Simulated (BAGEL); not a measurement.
# C2H3O+ (SMILES CC#[O+]) at 6 levels

Wanted: a comparison of 6 runs (HF/STO-3G, HF/3-21G, HF/def2-SVP, B3LYP/6-31G*, PBE0/def2-SVP, RI-MP2/def2-SVPD) of C2H3O+. 

The calculation is run with BAGEL 1.2.2.

5 further runs of the same task are left out: 5 that didn't finish.

### 1 The structure to begin with

C2H3O+: 6 atoms, total charge +1, spin state singlet. SMILES: `CC#[O+]`. Geometry: relaxed at PBE0-D4/def2-TZVP.

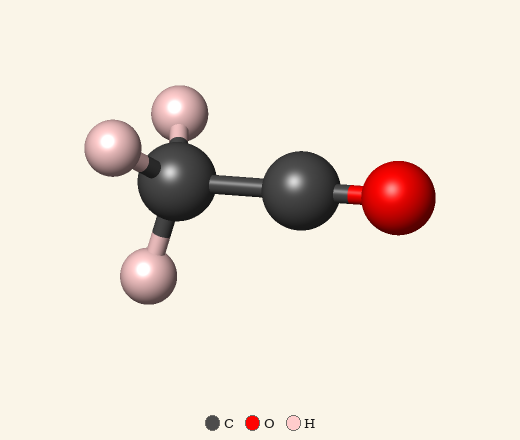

Viewed from a chosen angle; carbon dark grey, oxygen red, hydrogen pink.

### 2 The energy at HF/STO-3G (run 1)

input.json reads:

```json
{ "bagel" : [

{
  "title" : "molecule",
  "basis" : "sto-3g",
  "df_basis" : "qzvpp-jkfit",
  "angstrom" : "true",
  "geometry" : [
    { "atom" : "C", "xyz" : [   -0.321600,    0.308400,   -0.192600 ] },
    { "atom" : "C", "xyz" : [    0.617700,   -0.592600,    0.370000 ] },
    { "atom" : "O", "xyz" : [    1.353900,   -1.298000,    0.810700 ] },
    { "atom" : "H", "xyz" : [   -0.073700,    0.447100,   -1.253200 ] },
    { "atom" : "H", "xyz" : [   -1.324100,   -0.126000,   -0.083500 ] },
    { "atom" : "H", "xyz" : [   -0.252100,    1.261200,    0.348500 ] }
  ]
},
{ "title" : "hf", "charge" : 1, "df" : "false" },
{ "title" : "print", "file" : "orbitals.molden", "orbitals" : "true" }

]}
```

On the command line:

```bash
$ BAGEL_NUM_THREADS=1 BAGEL input.json > input.out
```

What it wrote:

```text
* using 1 threads per process

  ===============================================================
  ===============================================================

  *** Geometry ***

  { "atom" : "C", "xyz" : [     -0.607736,      0.582792,     -0.363961 ] },
  { "atom" : "C", "xyz" : [      1.167284,     -1.119852,      0.699199 ] },
  { "atom" : "O", "xyz" : [      2.558500,     -2.452865,      1.532001 ] },
  { "atom" : "H", "xyz" : [     -0.139273,      0.844897,     -2.368205 ] },
  { "atom" : "H", "xyz" : [     -2.502186,     -0.238105,     -0.157792 ] },
  { "atom" : "H", "xyz" : [     -0.476400,      2.383323,      0.658570 ] },

  Number of auxiliary basis functions:      281

  Since a DF basis is specified, we compute 2- and 3-index integrals:
    o Being stored without compression. Storage requirement is 0.001 GB

  Number of basis functions:       18
  Number of electrons      :       23

    * METHOD: MOLECULE                             0.04

  *** RHF ***

  === Nuclear Repulsion ===
    64.7081351601

      * DIIS with orbital gradients will be used.

  === RHF iteration (sto-3g) ===
      0       -149.75952105          0.05283370           0.01
      1       -150.08041908          0.02538401           0.01
      2       -150.12632803          0.01140532           0.01
      3       -150.13646255          0.00151084           0.01
      4       -150.13691667          0.00033194           0.01
      5       -150.13693167          0.00004098           0.01
      6       -150.13693193          0.00000545           0.01
      7       -150.13693194          0.00000151           0.01
      8       -150.13693194          0.00000091           0.01
      9       -150.13693194          0.00000045           0.01
     10       -150.13693194          0.00000017           0.01
     11       -150.13693194          0.00000004           0.01
     12       -150.13693194          0.00000001           0.01
     13       -150.13693194          0.00000000           0.01
    * SCF iteration converged.

    * Permanent dipole moment:
           (    0.476004,    -0.456058,     0.284961) a.u.

    * METHOD: HF                                   0.17

    * METHOD: PRINT                                0.00

  ===============================================================
```

It took 0.38 s on 1 thread of Arm Neoverse V2, shared host.

### 3 The energy at HF/3-21G (run 2)

calc.json reads:

```json
{ "bagel": [

{
  "title": "molecule",
  "basis": "3-21g",
  "df_basis": "qzvpp-jkfit",
  "angstrom": false,
  "geometry": [
    { "atom": "C", "xyz": [ -0.60773592,  0.58279154, -0.36396125 ] },
    { "atom": "C", "xyz": [  1.16728383, -1.11985170,  0.69919867 ] },
    { "atom": "O", "xyz": [  2.55850020, -2.45286451,  1.53200097 ] },
    { "atom": "H", "xyz": [ -0.13927282,  0.84489655, -2.36820478 ] },
    { "atom": "H", "xyz": [ -2.50218636, -0.23810549, -0.15779213 ] },
    { "atom": "H", "xyz": [ -0.47639996,  2.38332259,  0.65856955 ] }
  ]
},
{
  "title": "hf",
  "charge": 1,
  "df": false
},
{
  "title": "print",
  "file": "orbitals.molden",
  "orbitals": true
}

]}
```

On the command line:

```bash
$ BAGEL_NUM_THREADS=1 BAGEL calc.json > calc.out
```

What it wrote:

```text
* using 1 threads per process

  ===============================================================
  ===============================================================

  *** Geometry ***

  { "atom" : "C", "xyz" : [     -0.607736,      0.582792,     -0.363961 ] },
  { "atom" : "C", "xyz" : [      1.167284,     -1.119852,      0.699199 ] },
  { "atom" : "O", "xyz" : [      2.558500,     -2.452865,      1.532001 ] },
  { "atom" : "H", "xyz" : [     -0.139273,      0.844897,     -2.368205 ] },
  { "atom" : "H", "xyz" : [     -2.502186,     -0.238105,     -0.157792 ] },
  { "atom" : "H", "xyz" : [     -0.476400,      2.383323,      0.658570 ] },

  Number of auxiliary basis functions:      281

  Since a DF basis is specified, we compute 2- and 3-index integrals:
    o Being stored without compression. Storage requirement is 0.002 GB

  Number of basis functions:       33
  Number of electrons      :       23

    * METHOD: MOLECULE                             0.04

  *** RHF ***

  === Nuclear Repulsion ===
    64.7081351972

      * DIIS with orbital gradients will be used.

  === RHF iteration (3-21g) ===
      0       -144.56064376          0.05190122           0.01
      1       -150.86014177          0.06276597           0.01
      2       -151.13434613          0.02390294           0.01
      3       -151.19593019          0.00547598           0.01
      4       -151.19998488          0.00182968           0.01
      5       -151.20028358          0.00086674           0.01
      6       -151.20037440          0.00018197           0.01
      7       -151.20038090          0.00006728           0.01
      8       -151.20038227          0.00002752           0.01
      9       -151.20038253          0.00001020           0.01
     10       -151.20038257          0.00000339           0.01
     11       -151.20038257          0.00000132           0.01
     12       -151.20038257          0.00000042           0.01
     13       -151.20038257          0.00000014           0.01
     14       -151.20038257          0.00000004           0.01
     15       -151.20038257          0.00000001           0.01
     16       -151.20038257          0.00000001           0.01
    * SCF iteration converged.

    * Permanent dipole moment:
           (    0.786016,    -0.753281,     0.470596) a.u.

    * METHOD: HF                                   0.22

    * METHOD: PRINT                                0.00

  ===============================================================
```

Wall time 0.42 s (1 thread of Arm Neoverse V2, shared host).

Runs 3 to 5 aren't shown in full; the table further down has their settings and results.

### 4 Energy and forces at RI-MP2/def2-SVPD (density fitting with qzvpp-jkfit, cc-pv5z-ri for correlation) (run 6)

input.json reads:

```json
{ "bagel": [

{
  "title": "molecule",
  "basis": "def2-svpd.json",
  "df_basis": "qzvpp-jkfit",
  "angstrom": false,
  "geometry": [
    { "atom": "C", "xyz": [ -0.60773592,  0.58279154, -0.36396125 ] },
    { "atom": "C", "xyz": [  1.16728383, -1.11985170,  0.69919867 ] },
    { "atom": "O", "xyz": [  2.55850020, -2.45286451,  1.53200097 ] },
    { "atom": "H", "xyz": [ -0.13927282,  0.84489655, -2.36820478 ] },
    { "atom": "H", "xyz": [ -2.50218636, -0.23810549, -0.15779213 ] },
    { "atom": "H", "xyz": [ -0.47639996,  2.38332259,  0.65856955 ] }
  ]
},
{
  "title": "force",
  "method": [
    {
      "title": "mp2",
      "charge": 1,
      "ncore": 3,
      "aux_basis": "cc-pv5z-ri"
    }
  ]
}

]}
```

The basis set def2-SVPD is read from a file made from the Basis Set Exchange's data (not shown).

On the command line:

```bash
$ BAGEL_NUM_THREADS=1 BAGEL input.json > input.out
```

What it wrote:

```text
* using 1 threads per process

  ===============================================================
  ===============================================================

  *** Geometry ***

  { "atom" : "C", "xyz" : [     -0.607736,      0.582792,     -0.363961 ] },
  { "atom" : "C", "xyz" : [      1.167284,     -1.119852,      0.699199 ] },
  { "atom" : "O", "xyz" : [      2.558500,     -2.452865,      1.532001 ] },
  { "atom" : "H", "xyz" : [     -0.139273,      0.844897,     -2.368205 ] },
  { "atom" : "H", "xyz" : [     -2.502186,     -0.238105,     -0.157792 ] },
  { "atom" : "H", "xyz" : [     -0.476400,      2.383323,      0.658570 ] },

  Number of auxiliary basis functions:      281

[... 23 lines left out ...]
    * SCF iteration converged.
[... 1 line left out ...]
    * Permanent dipole moment:
[... 13 lines left out ...]
      MP2 correlation energy:   -0.4487024147
[... 1 line left out ...]
    * Permanent dipole moment: MP2 unrelaxed
[... 10 lines left out ...]
    * Permanent dipole moment: MP2 relaxed
           (    0.615049,    -0.589452,     0.368243) a.u.

  * Nuclear energy gradient

    o Atom   0
        x          0.0087609323
        y         -0.0083129104
        z          0.0052432698
    o Atom   1
        x          0.0252861553
        y         -0.0242919971
        z          0.0151581911
    o Atom   2
        x         -0.0359939543
        y          0.0345265874
        z         -0.0215590420
    o Atom   3
        x         -0.0005043502
        y         -0.0004308931
        z          0.0026359388
    o Atom   4
        x          0.0025224571
        y          0.0009488052
        z         -0.0002035492
    o Atom   5
        x         -0.0000712403
        y         -0.0024395920
        z         -0.0012748085

    * METHOD: FORCE                                3.33

  ===============================================================
```

It took 3.6 s on 1 thread of Arm Neoverse V2, shared host; peak memory 0.23 GiB.

### 5 All runs side by side

```
run                                                                            level  integral approximation      task  energy (Eh)  HOMO energy (eV)  LUMO energy (eV)  HOMO–LUMO gap (eV)  wall time
  1                                                                        HF/STO-3G                    none    energy  -150.136932            -22.48             -2.29               20.19     0.38 s
  2                                                                         HF/3-21G                    none    energy  -151.200383            -23.03             -3.90               19.13     0.42 s
  3                                                                      HF/def2-SVP                    none    energy  -151.940131            -23.06             -3.76               19.30      1.5 s
  4             B3LYP/6-31G* (density fitting with qzvpp-jkfit, spherical functions)             qzvpp-jkfit  gradient  -152.920118                 –                 –                   –        9 s
  5                                 PBE0/def2-SVP (density fitting with qzvpp-jkfit)             qzvpp-jkfit    energy  -152.632944            -19.21             -8.30               10.91      2.2 s
  6  RI-MP2/def2-SVPD (density fitting with qzvpp-jkfit, cc-pv5z-ri for correlation)             qzvpp-jkfit  gradient  -152.395898                 –                 –                   –      3.6 s
```

### 6 Results

```
                                          quantity          value
                               run 6: total energy  -152.39590 Eh
run 6: correlation energy (3 core orbitals frozen)     -448.7 mEh
                   run 6: largest force on an atom     2.794 eV/Å
```

**Reading.** Over runs 1, 2, 3, 5 the HOMO–LUMO gap runs from 10.91 eV (PBE0/def2-SVP) to 20.19 eV (HF/STO-3G). The two ends differ in method and basis. Totals of different functionals can't be ranked against each other. In run 1 the basis is minimal, so the values are rough. All runs together took 17 s, the longest 9 s.
